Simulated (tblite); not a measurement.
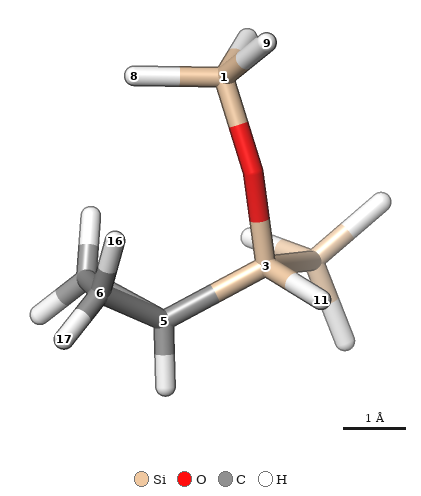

Figure 1. The starting structure (stick view, seen at a tilt; atoms are numbered from 1 in the order of the input). Bond lengths as drawn: C–C 1.49 to 1.50 Å, C–H 1.08 Å, C–Si 1.89 Å, H–Si 1.46 to 1.47 Å, O–Si 1.62 to 1.63 Å and Si–Si 2.30 Å.

# Run report: C3H12OSi3, molecular dynamics

- system: C3H12OSi3, SMILES [SiH3]O[Si@H]([SiH3])C1CC1
- method: GFN2-xTB Langevin dynamics, gas phase (tblite 0.8.0)

Input file
```
{"job": {"kind": "md", "xc": "GFN2-xTB", "basis": "xTB", "temperature": 400, "steps": 2000, "every": 50}, "charge": 0, "multiplicity": 1}
Si     2.296153    -1.144295    -0.687037
O      1.043352    -0.181221    -1.021664
Si    -0.201262     0.855706    -0.818383
Si     0.546889     2.645272     0.425156
C     -1.603323    -0.081730     0.037336
C     -1.721095    -1.573947    -0.094934
C     -1.303225    -0.978531     1.207184
H      1.801084    -2.295559     0.069430
H      2.831442    -1.529711    -1.989464
H      3.247662    -0.368925     0.109757
H     -0.606737     1.105264    -2.211635
H     -0.411032     3.755793     0.368477
H      1.826930     3.189406    -0.044548
H      0.742409     2.355550     1.852552
H     -2.546425     0.450563     0.100383
H     -0.972830    -2.087728    -0.679486
H     -2.707036    -2.009282    -0.171860
H     -0.272009    -1.095191     1.508883
H     -2.000748    -1.002185     2.032390
```

The first line tells a small driver script what to run in tblite; the rest is the geometry in Å.

Hardware: 1 CPU thread, shared host.

Run as:
```bash
OMP_NUM_THREADS=1 python <driver script> task.json out
```

Log
```
t/fs     T/K      E/eV
    0.0   325.0   -595.06732
   25.0   299.5   -594.53296
   50.0   344.6   -594.26512
   75.0   355.4   -594.19573
  100.0   385.5   -594.30491
  125.0   364.1   -593.98470
  150.0   533.1   -594.40818
  175.0   422.5   -594.12674
  200.0   388.6   -594.03649
  225.0   527.3   -594.04267
  250.0   484.5   -593.64805
  275.0   429.0   -593.65127
  300.0   340.5   -593.79674
  325.0   628.6   -594.06668
  350.0   452.0   -593.86251
  375.0   475.7   -593.87218
  400.0   503.0   -593.89380
  425.0   451.3   -593.64034
  450.0   508.7   -593.69656
  475.0   527.3   -593.61957
  500.0   406.6   -593.45481
  525.0   610.9   -594.12306
  550.0   416.5   -593.70584
  575.0   552.4   -593.93332
  600.0   514.1   -593.64135
  625.0   579.2   -593.80636
  650.0   561.9   -594.07533
  675.0   345.0   -593.87416
  700.0   393.7   -594.21232
  725.0   437.1   -594.15184
  750.0   489.1   -593.92689
  775.0   421.0   -593.77084
  800.0   424.7   -593.79224
  825.0   484.3   -594.36297
  850.0   402.8   -594.12932
  875.0   311.9   -594.11939
  900.0   323.3   -594.01136
  925.0   463.6   -594.28084
  950.0   509.0   -594.02837
  975.0   565.0   -594.00796
 1000.0   542.2   -594.14389
```

Trajectory as extended XYZ (Å, eV, eV/Å), 5 of the 41 frames kept, from step=0 to step=40
```
19
Properties=species:S:1:pos:R:3:forces:R:3 step=0 time_fs=0.0 energy=-595.06732 temperature=325.0
Si    2.2962   -1.1443   -0.6870    0.0077  -0.0005  -0.0031
O     1.0434   -0.1812   -1.0217   -0.0094  -0.0025  -0.0010
Si   -0.2013    0.8557   -0.8184    0.0027  -0.0011  -0.0014
Si    0.5469    2.6453    0.4252   -0.0010   0.0090  -0.0031
C    -1.6033   -0.0817    0.0373    0.0011   0.0028   0.0068
C    -1.7211   -1.5739   -0.0949    0.0010  -0.0039  -0.0005
C    -1.3032   -0.9785    1.2072   -0.0020  -0.0025  -0.0031
H     1.8011   -2.2956    0.0694   -0.0004   0.0011  -0.0064
H     2.8314   -1.5297   -1.9895   -0.0059   0.0008   0.0071
H     3.2477   -0.3689    0.1098   -0.0029  -0.0034   0.0013
H    -0.6067    1.1053   -2.2116    0.0040  -0.0046   0.0016
H    -0.4110    3.7558    0.3685    0.0023   0.0044  -0.0004
H     1.8269    3.1894   -0.0445   -0.0048   0.0008   0.0021
H     0.7424    2.3556    1.8526    0.0014  -0.0032   0.0035
H    -2.5464    0.4506    0.1004    0.0022   0.0022  -0.0008
H    -0.9728   -2.0877   -0.6795    0.0059  -0.0015  -0.0003
H    -2.7070   -2.0093   -0.1719   -0.0011  -0.0030  -0.0013
H    -0.2720   -1.0952    1.5089   -0.0058   0.0021  -0.0043
H    -2.0007   -1.0022    2.0324    0.0050   0.0032   0.0035
19
Properties=species:S:1:pos:R:3:forces:R:3 step=10 time_fs=250.0 energy=-593.64805 temperature=484.5
Si    2.6137   -1.0129   -0.3618    1.2060   1.2312  -0.2649
O     1.0912   -0.5208   -0.1828   -0.9620  -0.0634  -0.7778
Si   -0.0825    0.4448   -0.9142    1.3206   0.5354   3.0394
Si    0.4815    2.6299   -0.4530   -1.1153   0.7488  -0.8977
C    -1.6516    0.0870    0.0392   -0.9253   3.5476   0.7676
C    -2.0758   -1.2751    0.1817    0.5952  -3.4562   1.3695
C    -1.8060   -0.5181    1.4400    1.4463   0.4165  -0.3549
H     3.1454   -2.2825    0.1176   -0.5605  -0.1138   0.2281
H     3.0685   -0.9428   -1.7835   -0.3709  -0.0348   0.3112
H     3.2206    0.1593    0.3420    0.1755  -0.5225  -0.1074
H    -0.3050    0.0027   -2.1894   -0.2202  -0.8662  -2.4497
H    -0.1441    3.6485   -1.4338    0.3028  -0.7585   0.4642
H     1.8473    3.0344   -0.4858    0.8773   0.0670   0.0528
H    -0.0815    3.1148    0.7999   -0.0243  -0.0430   0.2987
H    -2.3081    1.0592    0.0072    0.3668  -2.1109  -0.5398
H    -1.1962   -1.9461    0.0556   -0.5787   0.2322  -0.5198
H    -2.9536   -1.9225    0.1526   -0.3359   1.0277  -0.6135
H    -0.9237   -0.6885    2.0923   -0.7672  -0.0372  -0.6582
H    -2.6676   -0.1387    1.9260   -0.4304   0.2001   0.6521
19
Properties=species:S:1:pos:R:3:forces:R:3 step=20 time_fs=500.0 energy=-593.45481 temperature=406.6
Si    2.6216   -0.8305   -0.4699    0.8231   1.5112   2.2819
O     1.0744   -0.3846   -0.1928    1.0037   0.0632  -0.3254
Si   -0.1246    0.5634   -0.7352    0.4634  -0.5429  -1.2594
Si    0.3686    2.7747   -0.5392   -0.4907   0.1761   1.7893
C    -1.4995   -0.1455    0.3457    0.6636   2.4409   0.9574
C    -2.2472   -1.3192    0.1045   -2.8734  -4.6006  -1.8882
C    -1.4132   -1.3470    1.2918    0.8242   0.2779   2.1841
H     3.1459   -0.8947    1.1445   -0.5395  -0.1745  -1.9218
H     2.4100   -1.9769   -1.2753    0.2057  -0.7784  -0.4155
H     3.5210    0.2637   -1.0776   -0.7790  -0.7845   0.2853
H    -0.0672    0.3192   -2.3519   -0.4125  -0.0293   1.3752
H    -0.7938    3.5559   -0.9682   -0.2431   0.0442   0.2154
H     1.3637    3.4770   -1.2337    1.2335   0.3873  -1.0834
H     0.8777    3.1873    0.8588   -0.6228  -0.3036  -0.6732
H    -2.1086    0.6723    0.7369   -0.1059  -0.0261  -0.0095
H    -2.0823   -2.1553   -0.6631    0.2840   1.6123   0.5967
H    -3.3235   -1.3281    0.2904    0.0228   0.2924  -0.0586
H    -0.4469   -1.8507    1.2086   -0.4773  -0.0390   0.2917
H    -1.8783   -1.3905    2.3801    1.0200   0.4734  -2.3423
19
Properties=species:S:1:pos:R:3:forces:R:3 step=30 time_fs=750.0 energy=-593.92689 temperature=489.1
Si    2.6394   -0.8067   -0.7441    0.0941  -1.9200  -0.2666
O     1.0338   -0.6196   -0.5801    0.7016   0.6453  -0.4916
Si   -0.0719    0.5585   -0.8027   -2.2386  -0.8666   0.1112
Si    0.2951    2.7354   -0.1166    2.2606  -0.4415  -0.0798
C    -1.2705   -0.0375    0.5933    1.0825  -0.6110   0.7632
C    -2.5049   -0.8411    0.3878    0.6571  -0.8749   0.5007
C    -1.2596   -1.5327    0.9993   -1.9789   1.4851   0.7877
H     2.9162   -1.4631   -2.0728   -0.1441   0.5265   0.3819
H     3.3300    0.4672   -0.6557    0.0391   0.0476   0.1834
H     2.8502   -1.9868    0.1919    0.0495   0.9654  -0.2495
H    -0.9261    0.1724   -2.1203    1.0690   0.4289   0.9552
H     0.9171    2.8990    1.2968   -0.1686  -0.1519  -1.0290
H    -0.9436    3.3694    0.1001   -1.0775   0.6904  -0.1231
H     1.2376    3.3732   -1.1734   -0.7081  -0.1426   0.8676
H    -1.2556    0.5957    1.5256   -0.2492  -0.4369  -1.0535
H    -2.8538   -1.1488   -0.5993    0.3661   0.2874   0.2879
H    -3.3069   -0.6351    1.0844   -0.1416  -0.1647  -0.1156
H    -0.7424   -2.3656    0.5993    0.3549   0.0682  -1.1724
H    -1.3699   -1.7556    2.0711    0.0321   0.4652  -0.2577
19
Properties=species:S:1:pos:R:3:forces:R:3 step=40 time_fs=1000.0 energy=-594.14389 temperature=542.2
Si    2.7320   -0.2391   -0.6490    1.8127  -0.7551  -0.7606
O     1.1703   -0.4627   -0.4234   -0.8854   0.1849   0.0342
Si   -0.2590    0.3638   -0.6465    0.0639  -0.0235  -1.4214
Si    0.4114    2.5572   -0.3558    0.8274  -0.3231  -0.9319
C    -1.4116   -0.2456    0.6514    1.1597  -0.5358   0.7024
C    -2.5930   -1.0831    0.4481   -1.6090   0.5212   0.8687
C    -1.3768   -1.7746    0.7795    0.5542   0.2037   3.5286
H     3.0455   -0.2490   -2.0878   -0.2735   0.0873  -0.0697
H     3.2447    1.0506   -0.1936   -0.0760  -0.1666   0.2848
H     3.5419   -1.4266   -0.2000   -0.6810   0.5321   0.2354
H    -0.9032   -0.2329   -1.9556    0.7041   0.5389   0.8227
H     1.7470    2.5362    0.2948   -0.4890   0.2498   0.2495
H    -0.4843    3.5064    0.2362   -0.3373   0.3156   0.3716
H     0.8216    3.1251   -1.6692   -0.2655  -0.0584   0.1695
H    -1.3110    0.2119    1.6228   -0.2067   0.2758   0.1638
H    -2.8875   -1.2167   -0.5283   -0.9846  -0.0578  -1.9514
H    -3.3942   -0.9881    1.1725   -0.0260  -0.1612  -0.1056
H    -0.8705   -2.3855    0.1092    0.6454  -0.7026  -0.9486
H    -1.2851   -2.0758    1.8617    0.0668  -0.1250  -1.2421
```

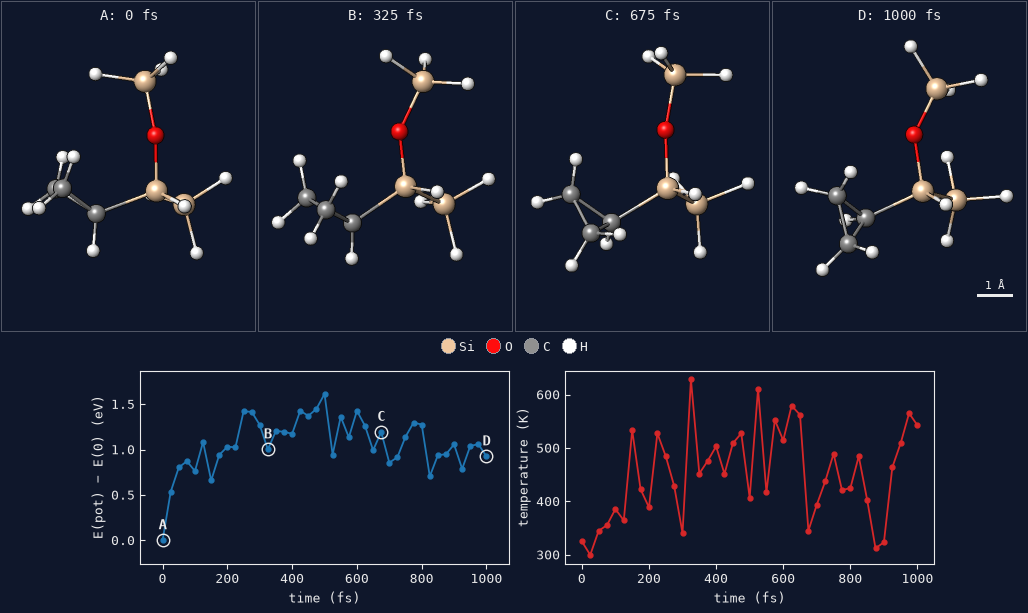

Figure 2. Frames of the molecular dynamics (ball-and-stick, seen at a tilt) above the curves, on which the letters mark them. The trajectory kept here has 41 frames over 1000 fs. The temperature starts at 325 K, ranges from 300 to 629 K and averages 464 K over the second half. The potential energy ends 0.923 eV above its first value. After an unweighted best fit of the last frame on the first, the root-mean-square displacement is 1.89 Å, and H9 has moved furthest (3.40 Å).

Results in brief

```csv
quantity,value
outcome,finished
mean temperature over the second half,464 K
trajectory,"41 frames kept, 1000 fs"
wall time,65 s
peak memory,0.19 GiB
```
